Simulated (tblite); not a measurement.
## Geometry relaxation of C2H11NOSi4 (part 3 of 3)

The same run, continued: C2H11NOSi4; GFN2-xTB geometry optimisation, gas phase (tblite 0.8.0). It belongs to a series of runs on one base structure; here: H on Si replaced by NHCHO.

Geometry of the input (Å):
```
O  2.2540  0.4950  1.7123
C  2.8632  0.5379  0.6518
N  2.3729  0.3470  -0.5932
Si 0.6656  0.0398  -0.8756
C  0.1251  -1.5447  -0.0401
Si -1.7360  -1.5428  -0.0954
Si -2.4197  0.5151  0.7579
Si -0.7002  1.7910  -0.1368
H  3.9595  0.7231  0.6374
H  2.9564  0.3989  -1.4059
H  0.5173  -0.0974  -2.3390
H  0.4739  -1.5924  0.9899
H  0.5263  -2.4145  -0.5586
H  -2.2004  -1.6747  -1.4990
H  -2.2905  -2.6593  0.7038
H  -3.7667  0.9132  0.2680
H  -2.3813  0.5177  2.2536
H  -1.1716  2.5818  -1.3099
H  -0.0575  2.6745  0.8713
```

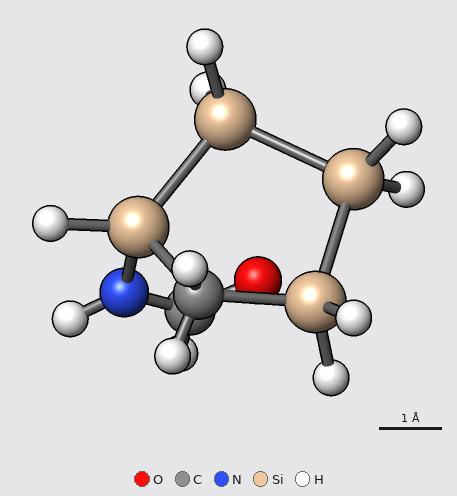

The geometry at step 140 of the log (ball-and-stick view, seen at a tilt).

## Trajectory as extended XYZ, continued
```
19
Properties=species:S:1:pos:R:3:forces:R:3 step=114 energy=-647.15622
O     0.7754    0.3495    1.5981   -0.0250   0.0010   0.0770
C     1.9088    0.3043    1.1594    0.0120  -0.0280  -0.0830
N     2.1791    0.2264   -0.1351    0.0490  -0.0150  -0.0860
Si    0.8098    0.2178   -1.2950    0.0690  -0.0440   0.0050
C    -0.0711   -1.4591   -1.0434    0.0170   0.0290   0.0700
Si   -1.3186   -1.5348    0.4261   -0.0320  -0.0130  -0.0280
Si   -1.9023    0.6406    0.9753   -0.0560   0.0790  -0.0470
Si   -0.6319    1.8709   -0.5478   -0.0170   0.0300   0.0460
H     2.7806    0.3287    1.8370    0.0370  -0.0190  -0.0160
H     3.1428    0.1992   -0.4242   -0.0100  -0.0050   0.0640
H     1.6236    0.1471   -2.5252   -0.0120   0.0160   0.0050
H     0.6726   -2.2404   -0.8967    0.0360  -0.0490  -0.0330
H    -0.6016   -1.7196   -1.9577    0.0050   0.0330  -0.0430
H    -2.4385   -2.3586   -0.0748    0.0050  -0.0060   0.0370
H    -0.7033   -2.3442    1.4790    0.0260  -0.0280   0.0650
H    -3.3546    0.8762    0.8001   -0.0080  -0.0080  -0.0170
H    -1.6728    1.0526    2.3586   -0.0470  -0.0230   0.0380
H    -1.3241    2.4283   -1.7218   -0.0480   0.0550  -0.0250
H     0.1163    3.0243   -0.0195    0.0020  -0.0060  -0.0310
19
Properties=species:S:1:pos:R:3:forces:R:3 step=120 energy=-647.16539
O     0.7727    0.3551    1.5900    0.0020   0.0050  -0.0290
C     1.9032    0.2712    1.1491    0.0590   0.0050   0.0380
N     2.1860    0.1983   -0.1428   -0.0170   0.0010   0.0340
Si    0.8158    0.2306   -1.2923   -0.0180   0.0310   0.0150
C    -0.0678   -1.4438   -1.0455    0.0170  -0.0190  -0.0160
Si   -1.3010   -1.5313    0.4386    0.0320   0.0050   0.0510
Si   -1.9195    0.6518    0.9624   -0.0750   0.0270   0.0410
Si   -0.6335    1.8850   -0.5441    0.0100   0.0450   0.0060
H     2.7736    0.2608    1.8273    0.0560  -0.0290   0.0380
H     3.1532    0.1261   -0.4075    0.0060   0.0110  -0.0170
H     1.6141    0.1902   -2.5302    0.0160  -0.0050  -0.0320
H     0.6737   -2.2358   -0.9303   -0.0230   0.0070  -0.0040
H    -0.6050   -1.6762   -1.9649   -0.0440  -0.0050   0.0110
H    -2.3888   -2.4208   -0.0165   -0.0170   0.0280  -0.0010
H    -0.6498   -2.3034    1.5051    0.0140   0.0320   0.0060
H    -3.3726    0.8788    0.7661    0.0200  -0.0290  -0.0320
H    -1.7344    1.0764    2.3573   -0.0210  -0.0740  -0.0890
H    -1.3185    2.4451   -1.7268   -0.0200   0.0190   0.0250
H     0.0889    3.0512   -0.0024    0.0040  -0.0540  -0.0450
19
Properties=species:S:1:pos:R:3:forces:R:3 step=127 energy=-647.17754
O     0.7997    0.3378    1.5852    0.0060   0.0000   0.0190
C     1.9312    0.2221    1.1532   -0.0060   0.0240   0.0150
N     2.2104    0.1740   -0.1410   -0.0270   0.0220   0.0240
Si    0.8252    0.2453   -1.2730    0.0040   0.0500  -0.0410
C    -0.0773   -1.4186   -1.0448   -0.0010  -0.0110   0.0220
Si   -1.2656   -1.5074    0.4740   -0.0030   0.0080  -0.0450
Si   -1.9633    0.6638    0.9327    0.0230  -0.0400   0.0300
Si   -0.6452    1.8964   -0.5449    0.0260  -0.0480  -0.0150
H     2.7990    0.1579    1.8343    0.0030  -0.0070   0.0050
H     3.1754    0.0893   -0.4083    0.0220  -0.0070  -0.0560
H     1.5976    0.2170   -2.5312    0.0160   0.0040   0.0310
H     0.6444   -2.2331   -0.9706   -0.0130   0.0170  -0.0240
H    -0.6517   -1.6103   -1.9504   -0.0360  -0.0220  -0.0010
H    -2.3355   -2.4347    0.0537   -0.0110  -0.0110   0.0320
H    -0.5510   -2.2199    1.5366   -0.0110  -0.0060   0.0360
H    -3.4108    0.8646    0.6991   -0.0040  -0.0160  -0.0290
H    -1.8118    1.0569    2.3363   -0.0200   0.0020  -0.0180
H    -1.3468    2.4380   -1.7261    0.0010   0.0140   0.0000
H     0.0664    3.0701   -0.0221    0.0320   0.0260   0.0140
19
Properties=species:S:1:pos:R:3:forces:R:3 step=134 energy=-647.18263
O     0.8193    0.3818    1.5854   -0.0130   0.0140   0.0190
C     1.9431    0.2215    1.1477   -0.0110  -0.0020  -0.0110
N     2.2115    0.1732   -0.1495   -0.0160  -0.0220   0.0110
Si    0.8193    0.2605   -1.2735   -0.0090  -0.0020  -0.0170
C    -0.0797   -1.4097   -1.0453   -0.0120  -0.0260  -0.0010
Si   -1.2576   -1.5124    0.4806    0.0110  -0.0130   0.0030
Si   -1.9780    0.6536    0.9159    0.0160   0.0080   0.0010
Si   -0.6368    1.9091   -0.5253   -0.0050  -0.0070  -0.0080
H     2.8080    0.1101    1.8268    0.0130   0.0130  -0.0260
H     3.1653    0.0255   -0.4330    0.0000   0.0230   0.0040
H     1.5911    0.2424   -2.5300    0.0180  -0.0100  -0.0050
H     0.6505   -2.2182   -0.9867   -0.0300   0.0040  -0.0030
H    -0.6699   -1.6077   -1.9412    0.0160   0.0200   0.0080
H    -2.3084   -2.4750    0.0878    0.0120   0.0170   0.0180
H    -0.5408   -2.1834    1.5713    0.0070  -0.0020  -0.0160
H    -3.4180    0.8355    0.6286   -0.0110  -0.0060  -0.0180
H    -1.8814    1.0485    2.3230   -0.0110   0.0010   0.0010
H    -1.3408    2.4837   -1.6923    0.0190  -0.0130   0.0100
H     0.0935    3.0704    0.0022    0.0090   0.0020   0.0310
19
Properties=species:S:1:pos:R:3:forces:R:3 step=140 energy=-647.18519
O     0.8170    0.3951    1.5981    0.0180  -0.0050  -0.0120
C     1.9338    0.2120    1.1512    0.0110   0.0060   0.0050
N     2.1979    0.1586   -0.1464    0.0010   0.0140   0.0000
Si    0.8184    0.2646   -1.2818   -0.0010  -0.0280   0.0030
C    -0.0937   -1.4005   -1.0567    0.0050   0.0120  -0.0110
Si   -1.2369   -1.5091    0.4929    0.0010   0.0210   0.0170
Si   -1.9783    0.6523    0.9089    0.0030   0.0040  -0.0230
Si   -0.6310    1.9148   -0.5217    0.0030  -0.0080   0.0100
H     2.8034    0.0798    1.8211   -0.0080   0.0270   0.0030
H     3.1525    0.0195   -0.4317   -0.0040  -0.0070   0.0220
H     1.6142    0.2390   -2.5248   -0.0190  -0.0060  -0.0080
H     0.6236   -2.2202   -1.0218    0.0130  -0.0100  -0.0130
H    -0.7005   -1.5760   -1.9450   -0.0240  -0.0010  -0.0020
H    -2.2829   -2.4889    0.1422   -0.0130  -0.0130  -0.0120
H    -0.4911   -2.1580    1.5760    0.0220  -0.0080  -0.0070
H    -3.4163    0.8077    0.5910    0.0060   0.0100  -0.0010
H    -1.9076    1.0581    2.3130   -0.0170   0.0070   0.0200
H    -1.3350    2.4886   -1.6879    0.0170   0.0120   0.0010
H     0.1027    3.0717    0.0160   -0.0120  -0.0250   0.0060
19
Properties=species:S:1:pos:R:3:forces:R:3 step=147 energy=-647.18867
O     0.8329    0.4578    1.5994   -0.0130  -0.0040   0.0280
C     1.9391    0.2385    1.1441   -0.0010   0.0200  -0.0260
N     2.1887    0.1551   -0.1549    0.0100  -0.0330  -0.0300
Si    0.8103    0.2546   -1.2935    0.0050   0.0200   0.0310
C    -0.1076   -1.4052   -1.0642    0.0260  -0.0030   0.0440
Si   -1.2275   -1.5117    0.5046   -0.0250   0.0070  -0.0210
Si   -1.9884    0.6499    0.8996   -0.0460  -0.0410   0.0000
Si   -0.6094    1.9115   -0.4932    0.0230   0.0160   0.0010
H     2.8162    0.0997    1.8029   -0.0250   0.0260   0.0270
H     3.1372   -0.0249   -0.4343    0.0340  -0.0060  -0.0350
H     1.5929    0.2288   -2.5449   -0.0060  -0.0050   0.0210
H     0.6101   -2.2262   -1.0364   -0.0280  -0.0040  -0.0450
H    -0.7311   -1.5756   -1.9420    0.0070  -0.0130   0.0010
H    -2.2629   -2.5098    0.1638    0.0150   0.0140   0.0220
H    -0.4513   -2.1455    1.5760    0.0080  -0.0020  -0.0050
H    -3.4120    0.7839    0.5093    0.0160   0.0130   0.0230
H    -1.9952    1.0544    2.3089   -0.0010  -0.0100  -0.0280
H    -1.2908    2.5403   -1.6441    0.0010   0.0140  -0.0080
H     0.1389    3.0338    0.0914    0.0010  -0.0080   0.0000
19
Properties=species:S:1:pos:R:3:forces:R:3 step=154 energy=-647.19155
O     0.8376    0.4917    1.5906   -0.0230   0.0090  -0.0140
C     1.9417    0.2515    1.1399    0.0020  -0.0160  -0.0130
N     2.1913    0.1361   -0.1569   -0.0080  -0.0070  -0.0190
Si    0.8083    0.2501   -1.2895    0.0010   0.0110   0.0070
C    -0.1219   -1.4042   -1.0708   -0.0070  -0.0100  -0.0070
Si   -1.2162   -1.5143    0.5147    0.0220   0.0030  -0.0270
Si   -2.0036    0.6426    0.8855   -0.0150  -0.0210   0.0100
Si   -0.5982    1.9125   -0.4743    0.0130   0.0170  -0.0320
H     2.8103    0.1142    1.8082    0.0310   0.0230   0.0060
H     3.1373   -0.0549   -0.4411   -0.0080  -0.0020   0.0160
H     1.5842    0.2126   -2.5443    0.0040   0.0110   0.0140
H     0.5838   -2.2352   -1.0785   -0.0050  -0.0100   0.0080
H    -0.7618   -1.5547   -1.9411   -0.0090   0.0210   0.0080
H    -2.2406   -2.5327    0.2130   -0.0080  -0.0060   0.0030
H    -0.3954   -2.1295    1.5636   -0.0090   0.0090   0.0250
H    -3.4181    0.7683    0.4667   -0.0070   0.0070   0.0060
H    -2.0477    1.0602    2.2904    0.0090  -0.0220  -0.0130
H    -1.2566    2.5796   -1.6203    0.0070  -0.0150   0.0100
H     0.1559    3.0153    0.1365    0.0100  -0.0010   0.0110
19
Properties=species:S:1:pos:R:3:forces:R:3 step=160 energy=-647.19305
O     0.8459    0.5086    1.5827    0.0070  -0.0040  -0.0040
C     1.9507    0.2673    1.1331   -0.0050   0.0070   0.0040
N     2.1925    0.1259   -0.1623    0.0090   0.0030   0.0120
Si    0.8042    0.2440   -1.2852    0.0160  -0.0020  -0.0140
C    -0.1235   -1.4125   -1.0709   -0.0070  -0.0060  -0.0020
Si   -1.2192   -1.5198    0.5125   -0.0040  -0.0160   0.0060
Si   -2.0154    0.6342    0.8755    0.0090   0.0150  -0.0010
Si   -0.5907    1.9104   -0.4629   -0.0030  -0.0070   0.0080
H     2.8259    0.1574    1.7992   -0.0020   0.0050  -0.0060
H     3.1377   -0.0629   -0.4495    0.0050  -0.0030   0.0100
H     1.5790    0.2159   -2.5400    0.0020   0.0010  -0.0100
H     0.5807   -2.2454   -1.0804   -0.0170   0.0100   0.0010
H    -0.7646   -1.5560   -1.9414   -0.0060   0.0020   0.0090
H    -2.2493   -2.5351    0.2162    0.0140  -0.0090   0.0010
H    -0.4058   -2.1254    1.5754   -0.0190   0.0180  -0.0140
H    -3.4256    0.7717    0.4473   -0.0040  -0.0030   0.0020
H    -2.0692    1.0397    2.2832    0.0060  -0.0110  -0.0030
H    -1.2331    2.5938   -1.6071   -0.0040  -0.0020   0.0000
H     0.1701    2.9974    0.1672    0.0030   0.0030   0.0020
19
Properties=species:S:1:pos:R:3:forces:R:3 step=167 energy=-647.19381
O     0.8430    0.5161    1.5775   -0.0020   0.0090   0.0020
C     1.9488    0.2719    1.1324    0.0050   0.0040   0.0040
N     2.1944    0.1192   -0.1609   -0.0050  -0.0040   0.0030
Si    0.8085    0.2410   -1.2876   -0.0020  -0.0050   0.0030
C    -0.1338   -1.4084   -1.0762    0.0040  -0.0040  -0.0010
Si   -1.2186   -1.5196    0.5142   -0.0020   0.0020  -0.0070
Si   -2.0183    0.6337    0.8680    0.0020   0.0000   0.0010
Si   -0.5820    1.9091   -0.4581   -0.0060  -0.0040  -0.0040
H     2.8225    0.1703    1.8013    0.0050  -0.0040   0.0010
H     3.1402   -0.0771   -0.4413    0.0000   0.0020  -0.0030
H     1.5830    0.2154   -2.5428    0.0020  -0.0040   0.0000
H     0.5604   -2.2490   -1.0966   -0.0040   0.0030  -0.0070
H    -0.7850   -1.5396   -1.9413    0.0030   0.0040   0.0020
H    -2.2316   -2.5554    0.2333    0.0010  -0.0040  -0.0050
H    -0.3932   -2.1038    1.5775    0.0020   0.0000   0.0040
H    -3.4282    0.7647    0.4368    0.0020   0.0070   0.0020
H    -2.0744    1.0299    2.2775   -0.0020   0.0000   0.0070
H    -1.2240    2.5978   -1.5998    0.0000   0.0000   0.0000
H     0.1783    2.9930    0.1786   -0.0010  -0.0020  -0.0020
```

## Summary

| quantity | value |
| --- | --- |
| outcome | converged |
| total energy | −647.1938 eV |
| hardware | 1 CPU thread, shared host |
| wall time | 2 s |
| peak memory | 0.18 GiB |

Hardware used: one thread of Arm Neoverse V1. The machine was shared with other jobs.
